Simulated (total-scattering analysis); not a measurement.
# Disordered BeF₂: neighbours and angles

The sample is disordered BeF₂ at 1260 K, 72 atoms in a periodic box. The method: ab initio molecular dynamics, DFT, PBE, plane waves, PAW, Nose-Hoover chain, no spin, fixed volume, run in the unnamed code. The density is 1.95 g/cm³, the mean pressure 1.2 GPa. All curves are averages over 1.2 ps. Such a short run of a small cell gives bond lengths well, but not slow rearrangements or the number of rare bonds. How it was made: a classical melt of SiO2 with the elements renamed and the cell rescaled, run at 1430 K first.

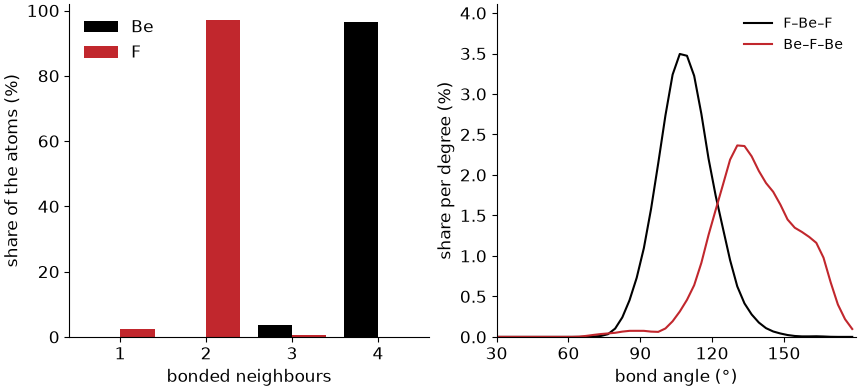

Two atoms count as bonded up to 2.30 Å for Be–F, the first minimum of their pair function; no other pairs are counted. 96 % of the Be atoms have four neighbours (3.96 on average). Nearly all F atoms have two neighbours. The F–Be–F angle is most often about 107°, near the 109.5° in a regular tetrahedron. The Be–F–Be angle is most often about 132°.

Unless a measurement is named, the values are calculated.

Cost of the run (unnamed code, dynamics of 1043 steps, PBE, BeF2, 72 atoms, k-mesh 1×1×1, cutoff 420 eV): 57 min of wall time on 4 threads of Intel Xeon Platinum 8259CL at 2.50GHz (Skylake/Cascade Lake), shared host.
